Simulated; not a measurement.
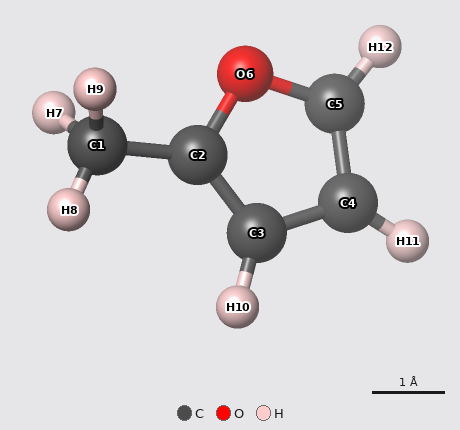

Starting structure of C$_{5}$H$_{6}$O (coarse preliminary run). Style: ball-and-stick. Shown at a tilt.

The start comes from a force field.

Computed with RKS PBE-D4/def2-SVP.

Input file:
```yaml
crystal:
  periodic: [false, false, false]
  atoms:
    - {symbol: C, position_ang: [-0.424200, -0.483900, 1.804700]}
    - {symbol: C, position_ang: [-0.120000, -0.102400, 0.400800]}
    - {symbol: C, position_ang: [0.747400, -0.620400, -0.519700]}
    - {symbol: C, position_ang: [0.722800, 0.162000, -1.688300]}
    - {symbol: C, position_ang: [-0.315600, 1.085600, -1.437100]}
    - {symbol: O, position_ang: [-0.788100, 0.963600, -0.155300]}
    - {symbol: H, position_ang: [-1.505400, -0.701300, 1.867000]}
    - {symbol: H, position_ang: [0.154000, -1.271700, 2.146100]}
    - {symbol: H, position_ang: [-0.279400, 0.428500, 2.497100]}
    - {symbol: H, position_ang: [1.447800, -1.455600, -0.313400]}
    - {symbol: H, position_ang: [1.180000, 0.038000, -2.591900]}
    - {symbol: H, position_ang: [-0.742200, 1.902400, -1.976100]}
basis:
  gaussian: {orbitals: def2-SVP}
hamiltonian: {xc: pbe, dispersion: d4}
relax: {f_tol: 0.03, max_steps: 200}
```

**Where does the relaxation end?**

Over 4 accepted moves (5 points after the start) the energy falls by 9.15 kcal/mol. Largest force component: 3.7 eV/Å at the start, 0.02 eV/Å at the end. The line search rejected the trial step at point 3 of the run, counted from 0. The largest move after the best rigid fit is that of H7, 0.074 Å. By element the largest moves are H 0.074 Å, C 0.068 Å, O 0.028 Å. Some distances before and after: C4–H11 1.020 → 1.096 Å, C1–H8 1.035 → 1.106 Å, C1–H9 1.154 → 1.110 Å, C4–C5 1.412 → 1.373 Å. Bond angles that change, for instance: C2–C1–H7 107.7° → 111.8°, H7–C1–H8 112.2° → 108.2°, C3–C4–H11 131.3° → 127.5°.

Final geometry:

```xyz
12

C    -0.4573   -0.4420    1.8136
C    -0.1020   -0.0973    0.4114
C     0.7817   -0.6274   -0.5040
C     0.6555    0.1588   -1.7003
C    -0.2954    1.1106   -1.4264
O    -0.7604    0.9642   -0.1510
H    -1.5164   -0.7656    1.9025
H     0.1865   -1.2644    2.1768
H    -0.3260    0.4280    2.4910
H     1.4442   -1.4834   -0.3352
H     1.2022    0.0324   -2.6419
H    -0.7355    1.9310   -2.0025
```

After the run, drawn alike:

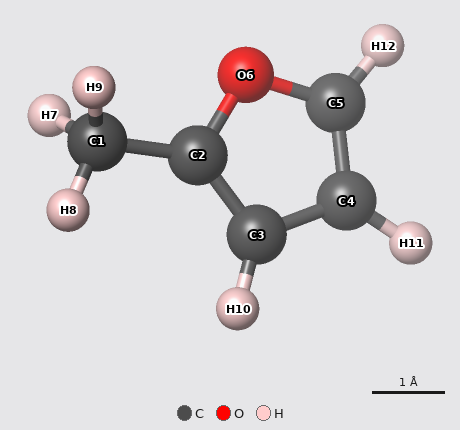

Run time: a run of the calculation behind this (12 atoms in its input) took 11 s of wall time on 2 threads of AMD EPYC 7R13. Launch command: `dft run in.yaml --threads 2 --pin off --events-out ev --progress --plain --max-ram 22528MiB --backend cpu`. The host was shared with other jobs. The program was a development build.
